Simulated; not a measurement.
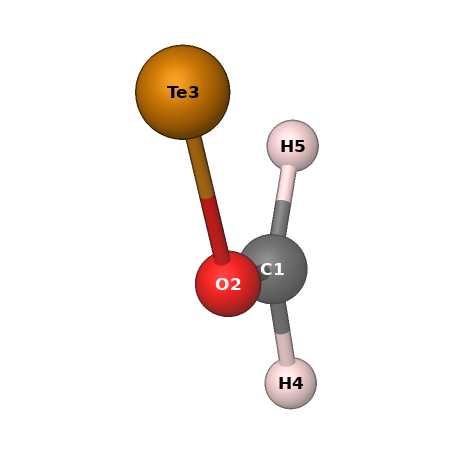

C1 lies behind O2. The molecule seen a little off the O2–C1 bond, O2 in front. Distant atoms are faded towards the background colour. Computed geometry: PBE0-D4/def2-TZVP optimisation. No frequency run is at hand to confirm it as a minimum.

**What is the torsion angle Te3–O2–C1–H4? The sign is positive where the front bond must turn clockwise to cover the back bond.**

180°, antiperiplanar (anti).

The PBE0-D4/def2-TZVP run behind this (5 atoms in its input) took 14 s on 2 threads of Arm Neoverse V2. The host was shared, so the time is rough. The program was a development build.
